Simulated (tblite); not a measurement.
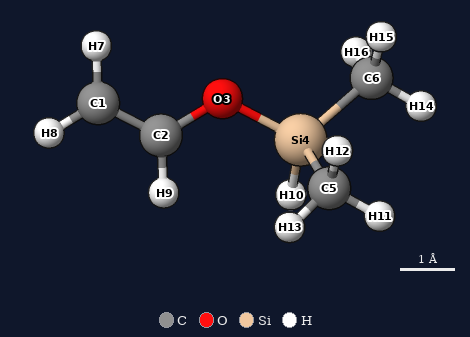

**Figure 1.** The input geometry (ball-and-stick view, seen at a tilt; atoms are numbered from 1 in the order of the input). Bond lengths as drawn: C–C 1.35 Å, C–H 1.08 to 1.10 Å, C–O 1.35 Å, C–Si 1.85 to 1.87 Å, H–Si 1.50 Å and O–Si 1.68 Å.

## Geometry relaxation, with input and output: C₄H₁₀OSi (part 1 of 2)

C₄H₁₀OSi, SMILES C=CO[SiH](C)C, computed with GFN2-xTB geometry optimisation, gas phase (tblite 0.8.0).

## The program's output
```
step      E/eV     max force
  0    -529.46869    1.592
  1    -529.53074    1.101
  2    -529.55129    0.384
  3    -529.56088    0.240
  4    -529.57300    0.263
  5    -529.57891    0.239
  6    -529.58765    0.179
  7    -529.59080    0.115
  8    -529.59285    0.104
  9    -529.59452    0.101
 10    -529.59667    0.146
 11    -529.59920    0.168
 12    -529.60233    0.166
 13    -529.60595    0.139
 14    -529.60976    0.145
 15    -529.61331    0.135
 16    -529.61702    0.153
 17    -529.62166    0.194
 18    -529.62680    0.207
 19    -529.63113    0.158
 20    -529.63424    0.108
 21    -529.63662    0.118
 22    -529.63903    0.145
 23    -529.64147    0.144
 24    -529.64335    0.110
 25    -529.64475    0.086
 26    -529.64613    0.098
 27    -529.64743    0.090
 28    -529.64835    0.067
 29    -529.64884    0.063
 30    -529.64914    0.058
 31    -529.64945    0.051
 32    -529.64976    0.042
 33    -529.65000    0.030
 34    -529.65017    0.034
 35    -529.65032    0.032
 36    -529.65048    0.037
 37    -529.65062    0.030
 38    -529.65072    0.020
 39    -529.65078    0.021
 40    -529.65083    0.023
 41    -529.65090    0.023
 42    -529.65096    0.016
 43    -529.65100    0.014
 44    -529.65103    0.010
 45    -529.65104    0.011
 46    -529.65106    0.012
 47    -529.65108    0.012
 48    -529.65110    0.014
 49    -529.65113    0.015
 50    -529.65117    0.015
 51    -529.65120    0.016
 52    -529.65123    0.016
 53    -529.65126    0.014
 54    -529.65129    0.015
 55    -529.65132    0.015
 56    -529.65134    0.018
 57    -529.65139    0.026
 58    -529.65147    0.031
 59    -529.65161    0.033
 60    -529.65177    0.032
 61    -529.65194    0.033
 62    -529.65212    0.052
 63    -529.65231    0.055
 64    -529.65246    0.036
 65    -529.65255    0.026
 66    -529.65263    0.025
 67    -529.65271    0.038
 68    -529.65280    0.034
 69    -529.65285    0.017
 70    -529.65286    0.020
 71    -529.65288    0.007
```

## Trajectory as extended XYZ (Å, eV, eV/Å), 30 of the 72 frames kept, from step=0 to step=71
```
16
Properties=species:S:1:pos:R:3:forces:R:3 step=0 energy=-529.46869
C     3.1304    0.0588    0.6276   -1.0630   0.0100  -0.0220
C     1.8047   -0.1154    0.7785    1.5910   0.0540  -0.0070
O     0.9119    0.4615   -0.0510   -0.9740  -0.2000   0.2600
Si   -0.7353    0.1918    0.1148    0.7400   0.1220   1.1400
C    -1.2171   -1.5164   -0.4601   -0.2070  -0.7100  -0.5050
C    -1.7529    1.4762   -0.7544    0.1000   1.0100  -0.3640
H     3.5040    0.6816   -0.1820   -0.0720  -0.2690   0.3280
H     3.8418   -0.3959    1.3051   -0.2570   0.1400  -0.2350
H     1.4142   -0.7321    1.5911    0.0270   0.1880  -0.2590
H    -1.0626    0.2612    1.5764    0.1630   0.0270  -0.2870
H    -2.2888   -1.6922   -0.3215    0.3210  -0.0070  -0.0390
H    -1.0010   -1.6374   -1.5312   -0.0680  -0.1170   0.3550
H    -0.6738   -2.2873    0.0890   -0.1180   0.0240  -0.1770
H    -2.8133    1.3051   -0.5999    0.1120  -0.0270  -0.0030
H    -1.5583    1.4708   -1.8267   -0.1050   0.1240   0.1120
H    -1.5115    2.4786   -0.3671   -0.1900  -0.3690  -0.2940
16
Properties=species:S:1:pos:R:3:forces:R:3 step=2 energy=-529.55129
C     3.1245    0.0617    0.6252   -0.3050  -0.0050   0.0240
C     1.8204   -0.1159    0.7792    0.1470   0.1120  -0.1520
O     0.8930    0.4543   -0.0402    0.0260  -0.1670   0.3450
Si   -0.7216    0.1941    0.1416   -0.3100  -0.0480   0.0920
C    -1.2207   -1.5305   -0.4699    0.0930   0.1370   0.1200
C    -1.7495    1.4958   -0.7615    0.1450  -0.2100   0.0670
H     3.5017    0.6740   -0.1728    0.0610   0.0060  -0.0260
H     3.8328   -0.3912    1.2972   -0.0950   0.0350  -0.0800
H     1.4168   -0.7257    1.5825    0.0720   0.0540  -0.0780
H    -1.0582    0.2621    1.5706    0.0620   0.0360   0.1320
H    -2.2817   -1.6932   -0.3227   -0.0100  -0.0840  -0.0260
H    -1.0024   -1.6414   -1.5245    0.0170  -0.1470  -0.1020
H    -0.6768   -2.2882    0.0841   -0.0300  -0.1660  -0.0960
H    -2.8089    1.3048   -0.6002    0.1870   0.0200  -0.0170
H    -1.5609    1.4748   -1.8256   -0.0160   0.1280  -0.1200
H    -1.5161    2.4735   -0.3743   -0.0430   0.3000  -0.0820
16
Properties=species:S:1:pos:R:3:forces:R:3 step=5 energy=-529.57891
C     3.1168    0.0677    0.6204    0.0640   0.0540  -0.0840
C     1.8207   -0.1131    0.7751   -0.0830  -0.0300   0.0790
O     0.8772    0.4420   -0.0110   -0.1500   0.1490  -0.1120
Si   -0.7385    0.1898    0.1600   -0.0150  -0.0250  -0.0130
C    -1.2162   -1.5298   -0.4678   -0.0490  -0.1530  -0.0600
C    -1.7330    1.4964   -0.7615    0.0220   0.1880  -0.0620
H     3.5067    0.6726   -0.1730    0.0520   0.0950  -0.1230
H     3.8203   -0.3874    1.2879    0.0270  -0.0510   0.0450
H     1.4265   -0.7208    1.5750    0.0440  -0.1410   0.1790
H    -1.0520    0.2664    1.5871   -0.0380   0.0200   0.2170
H    -2.2784   -1.7021   -0.3260    0.0010  -0.0590  -0.0240
H    -1.0016   -1.6560   -1.5271    0.0100   0.0000   0.0440
H    -0.6808   -2.3049    0.0727   -0.0010  -0.0710  -0.0320
H    -2.7901    1.3058   -0.6015    0.0470  -0.0040   0.0000
H    -1.5624    1.4883   -1.8333    0.0620   0.0230   0.0310
H    -1.5229    2.4940   -0.3883    0.0070   0.0060  -0.0860
16
Properties=species:S:1:pos:R:3:forces:R:3 step=7 energy=-529.59080
C     3.1133    0.0746    0.6120    0.0240   0.0040  -0.0380
C     1.8162   -0.1117    0.7762   -0.0390   0.0090   0.0450
O     0.8593    0.4438    0.0022    0.0530   0.0770  -0.0370
Si   -0.7532    0.1852    0.1718    0.0210   0.0170   0.0570
C    -1.2164   -1.5393   -0.4691   -0.0490  -0.0850   0.0000
C    -1.7208    1.5074   -0.7650   -0.0460   0.0480  -0.0090
H     3.5134    0.6787   -0.1820   -0.0480   0.0230  -0.0140
H     3.8133   -0.3880    1.2839   -0.0180   0.0100  -0.0460
H     1.4367   -0.7275    1.5828    0.0640  -0.0460   0.0590
H    -1.0508    0.2705    1.6131   -0.0560  -0.0130   0.0020
H    -2.2772   -1.7132   -0.3301   -0.0610  -0.0790  -0.0230
H    -1.0001   -1.6656   -1.5270    0.0160   0.0550   0.0010
H    -0.6833   -2.3218    0.0629    0.0170  -0.0320   0.0210
H    -2.7742    1.3066   -0.6026   -0.0620   0.0320  -0.0170
H    -1.5580    1.4990   -1.8371    0.1110  -0.0310   0.0070
H    -1.5260    2.5104   -0.4033    0.0740   0.0100  -0.0050
16
Properties=species:S:1:pos:R:3:forces:R:3 step=10 energy=-529.59667
C     3.1106    0.0769    0.6049   -0.0520  -0.0040   0.0100
C     1.8134   -0.1089    0.7811    0.0490   0.0230  -0.0260
O     0.8577    0.4527    0.0055   -0.0400  -0.0630   0.1250
Si   -0.7573    0.1845    0.1797   -0.0330  -0.0240  -0.0290
C    -1.2218   -1.5496   -0.4675    0.0150   0.0820   0.0500
C    -1.7204    1.5141   -0.7659    0.0420  -0.0790   0.0410
H     3.5087    0.6847   -0.1880   -0.0670   0.0050   0.0040
H     3.8097   -0.3872    1.2761    0.0210   0.0080  -0.0510
H     1.4490   -0.7346    1.5919    0.0190   0.0620  -0.0660
H    -1.0585    0.2700    1.6230   -0.0350  -0.0190  -0.0550
H    -2.2843   -1.7290   -0.3351    0.0190  -0.0580  -0.0200
H    -0.9976   -1.6617   -1.5263   -0.0030   0.0310   0.0330
H    -0.6827   -2.3323    0.0616   -0.0270   0.0110  -0.0080
H    -2.7759    1.3129   -0.6066    0.0060   0.0810  -0.0560
H    -1.5411    1.4984   -1.8365    0.0510  -0.0330   0.0410
H    -1.5170    2.5180   -0.4093    0.0350  -0.0220   0.0090
16
Properties=species:S:1:pos:R:3:forces:R:3 step=12 energy=-529.60233
C     3.1056    0.0800    0.5966    0.0270   0.0310   0.0030
C     1.8125   -0.1042    0.7853    0.0010  -0.0230  -0.0170
O     0.8512    0.4572    0.0217   -0.1420  -0.0500   0.0710
Si   -0.7640    0.1818    0.1891   -0.0840  -0.0560  -0.0410
C    -1.2273   -1.5556   -0.4617    0.0210   0.0530  -0.0010
C    -1.7160    1.5164   -0.7637    0.0750  -0.0300   0.0090
H     3.4957    0.6916   -0.1938   -0.0250   0.0530  -0.0660
H     3.8066   -0.3850    1.2608    0.0980  -0.0300  -0.0020
H     1.4656   -0.7365    1.5956   -0.0660   0.0280  -0.0110
H    -1.0712    0.2674    1.6283   -0.0410  -0.0200  -0.0110
H    -2.2907   -1.7535   -0.3430    0.0960   0.0190   0.0030
H    -0.9949   -1.6537   -1.5217   -0.0110   0.0180   0.0620
H    -0.6847   -2.3435    0.0594   -0.0400   0.0680  -0.0160
H    -2.7776    1.3285   -0.6170    0.0890   0.0830  -0.0700
H    -1.5158    1.4942   -1.8318   -0.0060  -0.0440   0.0600
H    -1.5027    2.5238   -0.4158    0.0060  -0.0990   0.0250
16
Properties=species:S:1:pos:R:3:forces:R:3 step=15 energy=-529.61331
C     3.0992    0.0911    0.5801    0.0200   0.0400  -0.0220
C     1.8101   -0.0985    0.7916   -0.0430  -0.0520   0.0280
O     0.8217    0.4589    0.0630    0.0000  -0.0040  -0.0540
Si   -0.7900    0.1689    0.2073   -0.0270  -0.0080   0.0980
C    -1.2358   -1.5625   -0.4516    0.0030  -0.0650  -0.0690
C    -1.6977    1.5167   -0.7592    0.0140   0.0340  -0.0550
H     3.4668    0.7127   -0.2142    0.0080   0.0320  -0.0380
H     3.8137   -0.3830    1.2274    0.0440   0.0330  -0.0710
H     1.4876   -0.7375    1.6032   -0.1020  -0.0440   0.0720
H    -1.1037    0.2588    1.6386   -0.0920  -0.0310   0.0940
H    -2.2917   -1.7970   -0.3571   -0.0130   0.1150   0.0470
H    -0.9901   -1.6360   -1.5074    0.0250  -0.0140  -0.0710
H    -0.6920   -2.3561    0.0545    0.0600   0.0490   0.0540
H    -2.7681    1.3702   -0.6475    0.0420  -0.0050  -0.0320
H    -1.4662    1.4794   -1.8176   -0.0050  -0.0390  -0.0710
H    -1.4716    2.5229   -0.4224    0.0650  -0.0430   0.0920
16
Properties=species:S:1:pos:R:3:forces:R:3 step=17 energy=-529.62166
C     3.0947    0.1025    0.5673   -0.1270  -0.0160  -0.0100
C     1.8064   -0.0994    0.7975    0.0050  -0.0040   0.0230
O     0.7990    0.4578    0.0889    0.1180  -0.0510  -0.0060
Si   -0.8127    0.1578    0.2258    0.0620   0.0510   0.0830
C    -1.2405   -1.5696   -0.4498    0.0300   0.0060  -0.0170
C    -1.6820    1.5165   -0.7600   -0.0030  -0.0320  -0.0290
H     3.4449    0.7321   -0.2337   -0.0400  -0.0500   0.0680
H     3.8267   -0.3790    1.1964   -0.0680   0.1130  -0.1420
H     1.4911   -0.7409    1.6144   -0.0100  -0.0020  -0.0100
H    -1.1380    0.2484    1.6529   -0.1020  -0.0370   0.1070
H    -2.2916   -1.8161   -0.3624   -0.0940   0.0980   0.0330
H    -0.9845   -1.6233   -1.5026    0.0300  -0.0580  -0.1140
H    -0.6922   -2.3572    0.0568    0.0960  -0.0090   0.0500
H    -2.7565    1.4023   -0.6748   -0.0330  -0.0590   0.0020
H    -1.4308    1.4627   -1.8121    0.0270   0.0130  -0.1020
H    -1.4416    2.5144   -0.4160    0.1060   0.0370   0.0640
16
Properties=species:S:1:pos:R:3:forces:R:3 step=20 energy=-529.63424
C     3.0770    0.1170    0.5476   -0.0790  -0.0410  -0.0160
C     1.7983   -0.1028    0.8097   -0.0240   0.0170   0.0120
O     0.7758    0.4502    0.1232   -0.0090  -0.0030   0.0130
Si   -0.8370    0.1474    0.2590    0.0320   0.0240  -0.0540
C    -1.2428   -1.5777   -0.4499    0.0340   0.0820   0.0490
C    -1.6587    1.5143   -0.7647    0.0270  -0.0340   0.0320
H     3.4077    0.7542   -0.2543   -0.1070  -0.0140   0.0100
H     3.8388   -0.3605    1.1377   -0.0420   0.0400  -0.0060
H     1.4939   -0.7464    1.6293    0.0800  -0.0200  -0.0150
H    -1.1991    0.2285    1.6845   -0.0360  -0.0330  -0.0310
H    -2.2971   -1.8275   -0.3659    0.0540   0.0580  -0.0110
H    -0.9746   -1.6137   -1.5050   -0.0250  -0.0760   0.0600
H    -0.6825   -2.3563    0.0640   -0.0070   0.0100  -0.0540
H    -2.7405    1.4398   -0.7130    0.0330  -0.0660   0.0340
H    -1.3795    1.4416   -1.8126    0.0260   0.0760   0.0520
H    -1.3873    2.5008   -0.4010    0.0420  -0.0210  -0.0770
16
Properties=species:S:1:pos:R:3:forces:R:3 step=22 energy=-529.63903
C     3.0639    0.1200    0.5371    0.0560   0.0050  -0.0220
C     1.7922   -0.1020    0.8160   -0.0430  -0.0260   0.0130
O     0.7656    0.4477    0.1402   -0.0580   0.0600  -0.0110
Si   -0.8444    0.1455    0.2712   -0.0290  -0.0170  -0.0210
C    -1.2417   -1.5767   -0.4460    0.0080  -0.0070  -0.0060
C    -1.6469    1.5128   -0.7644    0.0180   0.0280   0.0030
H     3.3843    0.7615   -0.2614   -0.0980   0.0550  -0.0910
H     3.8370   -0.3494    1.1128    0.0240  -0.0330   0.0760
H     1.5049   -0.7508    1.6342    0.0170  -0.0640   0.0530
H    -1.2254    0.2188    1.6964   -0.0060  -0.0250  -0.1010
H    -2.2964   -1.8305   -0.3691    0.0760   0.0580   0.0130
H    -0.9723   -1.6171   -1.5014   -0.0200  -0.0210   0.0690
H    -0.6793   -2.3588    0.0613   -0.0270   0.0280  -0.0190
H    -2.7309    1.4489   -0.7247    0.0780  -0.0430   0.0380
H    -1.3554    1.4413   -1.8095    0.0110   0.0300   0.0570
H    -1.3628    2.4977   -0.4041   -0.0060  -0.0290  -0.0490
16
Properties=species:S:1:pos:R:3:forces:R:3 step=24 energy=-529.64335
C     3.0511    0.1245    0.5236    0.0570   0.0320  -0.0070
C     1.7846   -0.1026    0.8238    0.0210  -0.0420   0.0040
O     0.7499    0.4485    0.1622    0.0090   0.0450   0.0370
Si   -0.8568    0.1411    0.2837   -0.0120  -0.0170  -0.0030
C    -1.2404   -1.5758   -0.4410   -0.0010  -0.0610  -0.0320
C    -1.6315    1.5111   -0.7632    0.0230   0.0480  -0.0180
H     3.3482    0.7754   -0.2772   -0.0770   0.0320  -0.0720
H     3.8385   -0.3388    1.0865   -0.0030  -0.0210   0.0430
H     1.5182   -0.7594    1.6434   -0.0300  -0.0380   0.0290
H    -1.2592    0.2048    1.7023    0.0000  -0.0130  -0.0850
H    -2.2919   -1.8331   -0.3722   -0.0210   0.0280   0.0450
H    -0.9702   -1.6188   -1.4931    0.0160   0.0250  -0.0360
H    -0.6776   -2.3595    0.0587    0.0000  -0.0110   0.0560
H    -2.7154    1.4610   -0.7387    0.0460  -0.0200   0.0370
H    -1.3231    1.4393   -1.8016    0.0040  -0.0250  -0.0200
H    -1.3321    2.4913   -0.4085   -0.0340   0.0380   0.0230
16
Properties=species:S:1:pos:R:3:forces:R:3 step=27 energy=-529.64743
C     3.0452    0.1297    0.5147   -0.0600  -0.0020   0.0210
C     1.7827   -0.1084    0.8301    0.0340   0.0080   0.0140
O     0.7433    0.4531    0.1815    0.0490  -0.0240   0.0720
Si   -0.8621    0.1372    0.2868    0.0640   0.0000  -0.0540
C    -1.2378   -1.5788   -0.4408    0.0010   0.0040   0.0030
C    -1.6171    1.5131   -0.7640    0.0320  -0.0070   0.0000
H     3.3096    0.7871   -0.2954   -0.0140  -0.0360   0.0320
H     3.8394   -0.3317    1.0728   -0.0080   0.0350  -0.0520
H     1.5225   -0.7698    1.6515   -0.0030   0.0180  -0.0440
H    -1.2851    0.1916    1.6936   -0.0170  -0.0010   0.0160
H    -2.2906   -1.8259   -0.3671   -0.0320  -0.0280   0.0160
H    -0.9672   -1.6189   -1.4923    0.0110  -0.0070  -0.0390
H    -0.6755   -2.3585    0.0651   -0.0120  -0.0300   0.0280
H    -2.6995    1.4641   -0.7423   -0.0120   0.0100   0.0100
H    -1.3014    1.4352   -1.7988   -0.0040  -0.0090  -0.0470
H    -1.3139    2.4899   -0.4069   -0.0300   0.0680   0.0260
16
Properties=species:S:1:pos:R:3:forces:R:3 step=29 energy=-529.64884
C     3.0411    0.1324    0.5116   -0.0160  -0.0110   0.0130
C     1.7828   -0.1105    0.8340    0.0000   0.0130   0.0290
O     0.7422    0.4544    0.1943    0.0120   0.0040   0.0120
Si   -0.8612    0.1355    0.2868    0.0130   0.0050  -0.0260
C    -1.2370   -1.5817   -0.4413   -0.0030   0.0130   0.0050
C    -1.6090    1.5159   -0.7649    0.0010   0.0000  -0.0020
H     3.2944    0.7897   -0.3012    0.0110  -0.0130   0.0240
H     3.8380   -0.3271    1.0647    0.0400   0.0200  -0.0450
H     1.5253   -0.7737    1.6527   -0.0010  -0.0120   0.0000
H    -1.2949    0.1871    1.6921   -0.0100   0.0000  -0.0050
H    -2.2918   -1.8260   -0.3644    0.0180  -0.0250  -0.0070
H    -0.9654   -1.6205   -1.4941   -0.0110  -0.0260   0.0180
H    -0.6761   -2.3618    0.0683   -0.0310   0.0000  -0.0090
H    -2.6924    1.4652   -0.7423    0.0150   0.0140  -0.0060
H    -1.2935    1.4346   -1.8009   -0.0150   0.0140   0.0000
H    -1.3102    2.4955   -0.4068   -0.0230   0.0040  -0.0010
16
Properties=species:S:1:pos:R:3:forces:R:3 step=32 energy=-529.64976
C     3.0351    0.1352    0.5072    0.0390   0.0010  -0.0010
C     1.7815   -0.1101    0.8422   -0.0010  -0.0100   0.0110
O     0.7376    0.4560    0.2116   -0.0090   0.0200  -0.0120
Si   -0.8646    0.1334    0.2896   -0.0210   0.0110   0.0210
C    -1.2381   -1.5837   -0.4396   -0.0050  -0.0120  -0.0040
C    -1.5998    1.5180   -0.7657   -0.0130   0.0140  -0.0060
H     3.2783    0.7944   -0.3061    0.0020   0.0190  -0.0040
H     3.8440   -0.3198    1.0449    0.0380  -0.0120  -0.0060
H     1.5306   -0.7794    1.6566   -0.0050  -0.0220   0.0350
H    -1.3114    0.1813    1.6928   -0.0010   0.0020  -0.0300
H    -2.2911   -1.8346   -0.3656   -0.0080   0.0060  -0.0060
H    -0.9644   -1.6229   -1.4914   -0.0050  -0.0200   0.0000
H    -0.6801   -2.3658    0.0692    0.0040   0.0020   0.0080
H    -2.6832    1.4747   -0.7494   -0.0060  -0.0060  -0.0060
H    -1.2800    1.4337   -1.8003   -0.0100   0.0210   0.0030
H    -1.3020    2.4983   -0.4073    0.0010  -0.0130  -0.0020
16
Properties=species:S:1:pos:R:3:forces:R:3 step=34 energy=-529.65017
C     3.0356    0.1350    0.5076    0.0130   0.0000   0.0010
C     1.7822   -0.1108    0.8461    0.0100  -0.0120  -0.0070
O     0.7384    0.4581    0.2149   -0.0010  -0.0080   0.0160
Si   -0.8644    0.1342    0.2883    0.0010  -0.0060   0.0030
C    -1.2383   -1.5839   -0.4395   -0.0020  -0.0080   0.0000
C    -1.5988    1.5191   -0.7664   -0.0080   0.0010  -0.0010
H     3.2740    0.7956   -0.3063   -0.0040   0.0170   0.0020
H     3.8502   -0.3179    1.0388    0.0130  -0.0160   0.0030
H     1.5301   -0.7828    1.6594    0.0090   0.0090   0.0050
H    -1.3157    0.1797    1.6883   -0.0060   0.0060   0.0000
H    -2.2911   -1.8351   -0.3655   -0.0190   0.0130  -0.0050
H    -0.9649   -1.6261   -1.4910    0.0020  -0.0170  -0.0090
H    -0.6818   -2.3656    0.0711    0.0140  -0.0010   0.0100
H    -2.6815    1.4758   -0.7505   -0.0320  -0.0100  -0.0040
H    -1.2796    1.4353   -1.8006    0.0000   0.0250  -0.0130
H    -1.3020    2.4983   -0.4063    0.0120   0.0070  -0.0010
16
Properties=species:S:1:pos:R:3:forces:R:3 step=37 energy=-529.65062
C     3.0403    0.1325    0.5118   -0.0090  -0.0010  -0.0010
C     1.7854   -0.1131    0.8470    0.0140   0.0020  -0.0060
O     0.7438    0.4587    0.2129    0.0060  -0.0200   0.0180
Si   -0.8598    0.1361    0.2826    0.0050  -0.0100  -0.0230
C    -1.2380   -1.5842   -0.4408    0.0000   0.0020  -0.0010
C    -1.6035    1.5208   -0.7677   -0.0070  -0.0080  -0.0030
H     3.2780    0.7949   -0.3015   -0.0010   0.0050   0.0110
H     3.8563   -0.3207    1.0420   -0.0150  -0.0090  -0.0030
H     1.5283   -0.7838    1.6605    0.0220   0.0150  -0.0130
H    -1.3110    0.1826    1.6820   -0.0100   0.0060   0.0140
H    -2.2927   -1.8291   -0.3646    0.0060   0.0030   0.0000
H    -0.9667   -1.6346   -1.4929    0.0030  -0.0050   0.0060
H    -0.6823   -2.3645    0.0738   -0.0090   0.0060   0.0020
H    -2.6866    1.4685   -0.7458   -0.0010   0.0080  -0.0040
H    -1.2900    1.4442   -1.8045    0.0000   0.0110  -0.0010
H    -1.3094    2.5006   -0.4062   -0.0050  -0.0030   0.0010
```

Time and hardware: the GFN2-xTB geometry optimisation behind this (16 atoms in its input) needed 0.41 s on one thread of Arm Neoverse V1, with a peak memory of 0.18 GiB. The host was shared with other jobs.
